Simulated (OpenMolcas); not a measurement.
# Si5H12 (SMILES [SiH3][Si]([SiH3])([SiH3])[SiH3]), step by step

Aim: the energy (HF/ANO-R0), then the energy (CASSCF(2,2)/ANO-R1), then an energy scan (CASPT2(2,2)/ANO-R1), then an energy scan (SC-NEVPT2(2,2)/ANO-R1), then an energy scan (MC-PDFT[tPBE](2,2)/ANO-R1) of Si5H12. 

Program for the calculation: OpenMolcas 26.06.

## Step 1: The structure to begin with

The species is Si5H12 (17 atoms), meant as a singlet with charge 0. As SMILES, `[SiH3][Si]([SiH3])([SiH3])[SiH3]`. Geometry: relaxed at PBE0-D4/def2-TZVP.

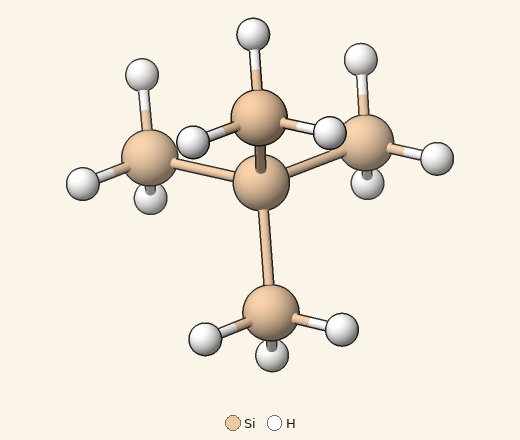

The structure, seen from a chosen angle (silicon light orange, hydrogen white).

## Step 2: A single-point energy at HF/ANO-R0 (sfX2C) (run 1)

mol.xyz

```xyz
17

Si    -0.373100     1.166600    -1.986100
Si    -0.001900    -0.001100     0.002500
Si     2.215500     0.293800     0.674300
Si    -0.416100    -2.274200    -0.339800
Si    -1.431100     0.812800     1.661200
H     -0.119200     2.618800    -1.784800
H      0.535400     0.667300    -3.053500
H     -1.780200     0.986300    -2.434900
H      2.471100    -0.440400     1.942900
H      2.498300     1.738000     0.893800
H      3.142700    -0.220400    -0.369500
H     -0.165900    -3.037900     0.912300
H      0.474100    -2.804800    -1.407600
H     -1.830700    -2.482700    -0.751100
H     -2.850200     0.623200     1.256500
H     -1.199600     0.090200     2.941100
H     -1.188300     2.264000     1.882700
```

step1.inp

```
* H12Si5 Hartree-Fock
>>> EXPORT MOLCAS_PRINT=2

&gateway
  coord
  mol.xyz
  basis
  ANO-R0
  group
  NoSym

&seward

&scf
  prorbitals
  0

&localisation
  occupied
  freeze
  pipek-mezey

&localisation
  fileorb
  $Project.LocOrb
  virtual
  pipek-mezey
```

Run with:

```sh
export MOLCAS_MEM=1860
pymolcas step1.inp > step1.log
```

Standard output, shortened:

```text
--- Start Module: gateway ---
[...]
--- Stop Module: gateway /rc=_RC_ALL_IS_WELL_ ---
[...]
      Basis functions           57
[...]
       Convergence after   8 Iterations
[...]
::    Total SCF energy                              -1453.4482408995
[...]
      Total spin, S                                     0.0000000000
[...]
      Total electronic charge=   82.000000
      Total            charge=   -0.000000
[...]
      Dipole Moment (debye):
      Origin of the operator (angstrom)=   -0.0013   -0.0004    0.0024
                   X= -2.6609E-03               Y= -5.0008E-03               Z=  8.1056E-04           Total=  5.7224E-03
      Quadrupole Moment (debye*angstrom):
[...]
--- Start Module: localisation ---
[...]
--- Stop Module: localisation /rc=_RC_ALL_IS_WELL_ ---
--- Start Module: localisation ---
[...]
--- Stop Module: localisation /rc=_RC_ALL_IS_WELL_ ---
[...]
```

Wall time 14 s (1 thread of AMD EPYC 7R43 (Zen 3), shared host); peak memory 0.41 GiB.

## Step 3: A single-point energy at CASSCF(2,2)/ANO-R1 (sfX2C, RICD fitting) (run 2)

mol.xyz is that of step 2.

step2.inp

```
&GATEWAY
  Coord
  mol.xyz
  Basis
  ANO-R0
  Group
  NoSym

&SEWARD

&RASSCF
  FileOrb
  $CurrDir/step1.LocOrb
  Alter
  2
  1 40 41
  1 42 46
  Spin
  1
  Nactel
  2 0 0
  Inactive
  40
  Ras2
  2
  OrbListing
  Nothing
>>> COPY $Project.RunFile RUNFIL1
>>> COPY $Project.RasOrb INPORB

&GATEWAY
  Coord
  mol.xyz
  Basis
  ANO-R1
  Group
  NoSym
  RICD

&SEWARD
>>> COPY $Project.RunFile RUNFIL2

&EXPBAS

&RASSCF
  FileOrb
  $Project.ExpOrb
  Spin
  1
  Nactel
  2 0 0
  Inactive
  40
  Ras2
  2
  OrbListing
  Nothing
```

Run with:

```sh
export MOLCAS_MEM=1860
pymolcas step2.inp > step2.log
```

Standard output, shortened:

```text
--- Start Module: gateway ---
[...]
      Basis functions           57
[...]
      Number of active orbitals                  2
[...]
      Spin quantum number                      0.0
[...]
      Active orbitals                            2
[...]
      Number of CSFs                             3
[...]
      Number of root(s) required                 1
[...]
      Convergence after 10 iterations
[...]
      printout of CI-coefficients larger than  0.05 for root  1
      energy=   -1453.455775
      conf/sym  11     Coeff  Weight
             1  20   0.99522 0.99046
             3  02  -0.09766 0.00954
      Natural orbitals and occupation numbers for root  1
      sym 1:   1.980926   0.019074
      ************************************************************************************************************************
      *                                                    Final results                                                     *
[...]
::    RASSCF root number  1 Total energy:  -1453.45577512
[...]
      Basis functions          150
[...]
      Convergence after 17 iterations
[...]
::    RASSCF root number  1 Total energy:  -1454.71326107
[...]
      Total electronic charge=   82.000000
      Total            charge=   -0.000000
[...]
```

Wall time 65 s (1 thread of AMD EPYC 7R43 (Zen 3), shared host); peak memory 0.41 GiB.

## Step 4: An energy scan at CASPT2(2,2)/ANO-R1 (sfX2C, RICD fitting, ipea shift 0.25 Eh, pt2 variant SS) (run 3)

step3.input

```
* H12Si5 CASPT2
>>> COPY $CurrDir/step2.RasOrb $Project.RasOrb
>>> ForEach K in (1, 2, 3, 4, 5, 6, 7, 8, 9)

&gateway
  coord
  $CurrDir/point$K.xyz
  basis
  ANO-R1
  group
  NoSym
  ricd

&seward

&rasscf
  fileorb
  $Project.RasOrb
  spin
  1
  nactel
  2 0 0
  inactive
  40
  ras2
  2
  orblisting
  Nothing

&caspt2
  imaginary
  0.2
  frozen
  25
>>> EndDo
```

Run with:

```sh
export MOLCAS_MEM=1860
pymolcas step3.input > step3.log
```

Standard output:

```text
--- Start Module: gateway ---

                                              &GATEWAY

                       available to each process: 1.9 GB of memory, 1 thread

++    Symmetry information:
      ---------------------

                    Character Table for C1

                             E
                    a        1  x, y, xy, Rz, z, xz, Ry, yz, Rx, I
--

++    Basis set information:
      ----------------------

      Basis set label: SI.ANO-R...4S3P1D.

      Electronic valence basis set:
      ------------------
      Associated Effective Charge  14.000000 au
      Associated Actual Charge     14.000000 au
      Nuclear Model: Finite nucleus - Gaussian distribution
        Gaussian exponent, Xi/bohr**(-2):  4.34677E+08

      Shell  nPrim  nBasis  Cartesian Spherical Contaminant
         s      16       4        X
         p      11       3        X
         d       7       1                 X

      Basis set label: H.ANO-R...2S1P.

      Electronic valence basis set:
      ------------------
      Associated Effective Charge   1.000000 au
      Associated Actual Charge      1.000000 au
      Nuclear Model: Finite nucleus - Gaussian distribution
        Gaussian exponent, Xi/bohr**(-2):  2.12482E+09

      Shell  nPrim  nBasis  Cartesian Spherical Contaminant
         s       7       2        X
         p       4       1        X
--

++    Molecular structure info:
      -------------------------

                    ************************************************
                    **** Cartesian Coordinates / bohr, angstrom ****
                    ************************************************

     Center  Label                x              y              z                     x              y              z
        1      SI1             -0.634852       1.983704      -3.377077             -0.335949       1.049731      -1.787072
        2      SI2             -0.003590      -0.002079       0.004724             -0.001900      -0.001100       0.002500
        3      SI3              4.186688       0.555202       1.274242              2.215500       0.293800       0.674300
[... 13 lines of this table left out ...]
       17      H17             -2.245562       4.278340       3.557787             -1.188300       2.264000       1.882700

                    *************************************************
                    **** InterNuclear Distances / bohr, angstrom ****
                    *************************************************

     Atom centers         bohr        angstrom
   12 H12       4 SI4     2.811551        1.487809
   15 H15       5 SI5
   11 H11       3 SI3     2.811580        1.487824
    9 H9        3 SI3     2.811648        1.487860
   14 H14       4 SI4
    6 H6        1 SI1     2.811732        1.487905
    8 H8        1 SI1
   10 H10       3 SI3
   16 H16       5 SI5
    7 H7        1 SI1     2.811818        1.487950
   17 H17       5 SI5
   13 H13       4 SI4     2.811941        1.488015
    2 SI2       1 SI1     3.972204        2.102000
    3 SI3       2 SI2     4.413692        2.335625
[... 5 lines of this table left out ...]
    7 H7        6 H6      4.569243        2.417939
    8 H8        7 H7
   16 H16      15 H15
   11 H11      10 H10     4.569274        2.417956
    8 H8        6 H6      4.569312        2.417976
   11 H11       9 H9      4.569325        2.417983
[... 5 lines of this table left out ...]
    8 H8        2 SI2     5.605749        2.966434
--

            Nuclear Potential Energy            508.76050117 au

--- Stop Module: gateway /rc=_RC_ALL_IS_WELL_ ---

--- Start Module: seward ---

                                              &SEWARD

                       available to each process: 1.9 GB of memory, 1 thread

               SEWARD will generate:
                  Multipole Moment integrals up to order  2
                  Kinetic Energy integrals
                  Nuclear Attraction integrals (finite nuclei - Gaussian type)
                  One-Electron Hamiltonian integrals
                  Velocity integrals
                  Relativistic X2C integrals
                  Orbital angular momentum around (  0.0118  -0.0458   0.0813 )
                  Velocity quadrupole around (  0.0118  -0.0458   0.0813 )
                  Atomic mean-field integrals
                  RI decomposed two-electron repulsion integrals stored Cholesky style
                   - acCD auxiliary basis
                   - CD Threshold:   1.00E-04

                   Integrals are discarded if absolute value <: 1.00E-14
                   Integral cutoff threshold is set to       <: 1.00E-16

            Nuclear Potential Energy            508.76050117 au

      Basis set specifications :
      Symmetry species         a
      Basis functions          150

--- Stop Module: seward /rc=_RC_ALL_IS_WELL_ ---
--- Module seward spent 17 seconds ---

--- Start Module: rasscf ---

                                              &RASSCF

                       available to each process: 1.9 GB of memory, 1 thread

      Header of the ONEINT file:
      --------------------------

      OrdInt status: non-squared

[... 90 lines left out ...]
      Convergence after 12 iterations
[... 12 lines left out ...]
      conf/sym  11     Coeff  Weight
[... 14 lines left out ...]
      RASSCF energy for state  1                  -1454.68974673
[... 47 lines left out ...]
      Dipole Moment (debye):
[... 136 lines left out ...]
      Imaginary shift                            0.20
[... 51 lines left out ...]
      Total energy:           -1455.1932824835
[... 247 lines left out ...]
                                         RASSCF iterations: Energy and convergence statistics
[... 22 lines left out ...]
      energy=   -1454.713268
[... 11 lines left out ...]
++    Final optimization conditions:
[... 17 lines left out ...]
      Von Neumann Entropy (Root   1) =  0.06120
[... 128 lines left out ...]
 ###    WARNING: User changed nr of frozen orbitals.                         ###
[... 89 lines left out ...]
      Reference energy:       -1454.7132681319
[... 183 lines left out ...]
      Nuclear repulsion energy =  487.96848613
[... 90 lines left out ...]
      printout of CI-coefficients larger than  0.05 for root  1
[... 9 lines left out ...]
      *                                                    Final results                                                     *
[... 19 lines left out ...]
::    RASSCF root number  1 Total energy:  -1454.71115806
[... 117 lines left out ...]
      Spin density orbitals for root   1 are written to the SPDORB.1 file
[... 98 lines left out ...]
  FINAL CASPT2 RESULT:
[... 25 lines left out ...]
::    CASPT2 Root  1     Total energy:  -1455.20678522
[... 247 lines left out ...]
      Note: transformation to natural orbitals
[... 8 lines left out ...]
      Natural orbitals and occupation numbers for root  1
[... 20 lines left out ...]
      Final state energy(ies):
[... 119 lines left out ...]
      Natural orbitals for root   1 are written to the RASORB.1 file
[... 72 lines left out ...]
 Compute H0 matrices for state    1
[... 33 lines left out ...]
      Reference weight:           0.80752
[... 256 lines left out ...]
      Convergence after 11 iterations
[... 12 lines left out ...]
      conf/sym  11     Coeff  Weight
[... 14 lines left out ...]
      RASSCF energy for state  1                  -1454.65760154
[... 47 lines left out ...]
      Dipole Moment (debye):
[... 136 lines left out ...]
      Imaginary shift                            0.20
[... 49 lines left out ...]
      Total energy:           -1455.1467467675
[... 247 lines left out ...]
                                         RASSCF iterations: Energy and convergence statistics
[... 22 lines left out ...]
      energy=   -1454.631190
[... 11 lines left out ...]
++    Final optimization conditions:
[... 17 lines left out ...]
      Von Neumann Entropy (Root   1) =  0.71874
[... 128 lines left out ...]
 ###    WARNING: User changed nr of frozen orbitals.                         ###
[... 86 lines left out ...]
      Reference energy:       -1454.6311900311
[... 182 lines left out ...]
      Nuclear repulsion energy =  433.67264543
[... 90 lines left out ...]
      printout of CI-coefficients larger than  0.05 for root  1
[... 9 lines left out ...]
      *                                                    Final results                                                     *
[... 19 lines left out ...]
::    RASSCF root number  1 Total energy:  -1454.61979466
[... 117 lines left out ...]
      Spin density orbitals for root   1 are written to the SPDORB.1 file
[... 95 lines left out ...]
  FINAL CASPT2 RESULT:
[... 26 lines left out ...]
::    CASPT2 Root  1     Total energy:  -1455.10338075
[... 246 lines left out ...]
      Note: transformation to natural orbitals
[... 8 lines left out ...]
      Natural orbitals and occupation numbers for root  1
[... 20 lines left out ...]
      Final state energy(ies):
[... 119 lines left out ...]
      Natural orbitals for root   1 are written to the RASORB.1 file
[... 72 lines left out ...]
 Compute H0 matrices for state    1
[... 31 lines left out ...]
      Reference weight:           0.81084
[... 259 lines left out ...]
      Convergence after  6 iterations
[... 12 lines left out ...]
      conf/sym  11     Coeff  Weight
[... 14 lines left out ...]
      RASSCF energy for state  1                  -1454.61674411
[... 47 lines left out ...]
      Dipole Moment (debye):
[... 61 lines left out ...]
      NBO located      1.000 non-bonded electrons on atom SI3
      NBO located      0.999 non-bonded electrons on atom SI3
      NBO located      0.992 non-bonded electrons on atom SI3
      NBO located      0.992 non-bonded electrons on atom SI3
      NBO located      0.974 non-bonded electrons on atom SI4
      NBO located      1.000 non-bonded electrons on atom SI4
      NBO located      0.999 non-bonded electrons on atom SI4
      NBO located      0.992 non-bonded electrons on atom SI4
      NBO located      0.992 non-bonded electrons on atom SI4
      NBO located      0.974 non-bonded electrons on atom SI5
      NBO located      1.000 non-bonded electrons on atom SI5
      NBO located      0.999 non-bonded electrons on atom SI5
      NBO located      0.992 non-bonded electrons on atom SI5
      NBO located      0.992 non-bonded electrons on atom SI5
      The remaining    3.146 electrons are to be considered as diffuse
--

--

      Average orbitals are written to the RASORB file
      Natural orbitals for root   1 are written to the RASORB.1 file
      Spin density orbitals for root   1 are written to the SPDORB.1 file

--- Stop Module: rasscf /rc=_RC_ALL_IS_WELL_ ---
--- Module rasscf spent 17 seconds ---

--- Start Module: caspt2 ---

                                              &CASPT2

                       available to each process: 1.9 GB of memory, 1 thread

 ###############################################################################
 ###    WARNING: User changed nr of frozen orbitals.                         ###
 ###############################################################################

++    Wave function specifications:
      -----------------------------

      Number of closed shell electrons          30
      Number of electrons in active shells       2
      Max number of holes in RAS1 space          0
      Max number of electrons in RAS3 space      0
      Number of inactive orbitals               15
      Number of active orbitals                  2
      Number of secondary orbitals             108
      Spin quantum number                      0.0
      State symmetry                             1
      Number of CSFs                             3
      Number of CASSCF root(s) available         1
      CASPT2 state passed to geometry opt.       1
      A file JOBMIX will be created
      This is a CASSCF or RASSCF reference function
--

++    Orbital specifications:
      -----------------------

      Symmetry species                           1
                                                 a
      Frozen orbitals                           25
      Inactive orbitals                         15
      Active orbitals                            2
      Secondary orbitals                       108
      Deleted orbitals                           0
      Number of basis functions                150
--

++    CASPT2 specifications:
      ----------------------

      Type of calculation                        SS-CASPT2
      Fock operator                              state-specific
      IPEA shift                                 0.25
      Real shift                                 0.00
      Imaginary shift                            0.20
      The input orbitals will be transformed to quasi-canonical
--

--------------------------------------------------------------------------------
 Estimated memory requirements:
  POLY3 :                   250070
  RHS:                     1725140
  SIGMA :                  1662640
  PRPCTL:                        0
 Available workspace:    232475868

++ CASPT2 computation for group   1

********************************************************************************
 Multi-State initialization phase begins for group   1
--------------------------------------------------------------------------------
********************************************************************************
 Compute H0 matrices for state    1
--------------------------------------------------------------------------------
--------------------------------------------------------------------------------
 H0 matrices have been computed.

********************************************************************************
  CASPT2 EQUATION SOLUTION
--------------------------------------------------------------------------------

  Total nr of CASPT2 parameters:
   Before reduction:     1749375
   After  reduction:     1724262

 Variance of |WF0>:       1.1313449934

 The contributions to the second order correlation energy in atomic units.
-----------------------------------------------------------------------------------------------------------------------------
  IT.      VJTU        VJTI        ATVX        AIVX        VJAI        BVAT        BJAT        BJAI        TOTAL       RNORM
-----------------------------------------------------------------------------------------------------------------------------
   1    -0.000000   -0.000001   -0.000000   -0.006086   -0.011433   -0.000009   -0.038974   -0.420358   -0.476861    0.000940
   2    -0.000000   -0.000001   -0.000000   -0.006131   -0.011438   -0.000009   -0.038989   -0.420375   -0.476942    0.000087
   3    -0.000000   -0.000001   -0.000000   -0.006131   -0.011437   -0.000009   -0.038988   -0.420374   -0.476939    0.000005
-----------------------------------------------------------------------------------------------------------------------------

  FINAL CASPT2 RESULT:

      Reference energy:       -1454.6167441095
      E2 (Non-variational):      -0.4769386504
      Shift correction:          -0.0052432677
      E2 (Variational):          -0.4821819181
      Total energy:           -1455.0989260276
      Residual norm:              0.0000002950
      Reference weight:           0.81096

      Contributions to the CASPT2 correlation energy
      Active & Virtual Only:         -0.0000085310
      One Inactive Excited:          -0.0451190205
      Two Inactive Excited:          -0.4318110989

++ Denominators, etc.
--------------------------------------------------------------------------------------------------------------
 Report on small energy denominators, large coefficients, and large energy contributions.
CASE  SYMM ACTIVE-MIX  NON-ACTIVE INDICES          DENOMINATOR     RHS VALUE       COEFFICIENT     CONTRIBUTION
AIVX     1  Mu1.0004  In1.029 Se1.066               1.19882659     -0.03113972      0.02563964     -0.00079841
BJAIP    1  Se1.054 In1.036 Se1.054 In1.036         1.40787696      0.03716967     -0.02587897     -0.00096191
BJAIP    1  Se1.053 In1.037 Se1.053 In1.037         1.40781685      0.03717255     -0.02588205     -0.00096210
--

   (Skipping property calculation,
    use PROP keyword to activate)
--

  Total CASPT2 energies:
::    CASPT2 Root  1     Total energy:  -1455.09892603

  A NEW JOBIPH FILE NAMED 'JOBMIX' IS PREPARED.
********************************************************************************
--- Stop Module: caspt2 /rc=_RC_ALL_IS_WELL_ ---
--- Module caspt2 spent 5 seconds ---

>>> END FOREACH

.##################.
.# Happy landing! #.
.##################.

    Timing: Wall=376.39 User=357.66 System=17.38
```

It took 6.3 min on 1 thread of AMD EPYC 7R43 (Zen 3), shared host; peak memory 0.2 GiB.

The scan, from its lowest point:

| Si2–Si1 (Å) | energy (kJ/mol) |
| --- | --- |
| 2.102 | 49.8 |
| 2.336 | 0.0 |
| 2.569 | 14.3 |
| 2.920 | 79.2 |
| 3.387 | 172.0 |
| 3.971 | 249.1 |
| 4.672 | 285.8 |
| 5.606 | 296.0 |
| 7.007 | 297.5 |

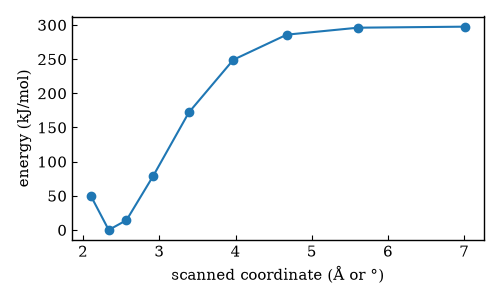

Energy along the scan.

(Part 1 of 3 ends here.)
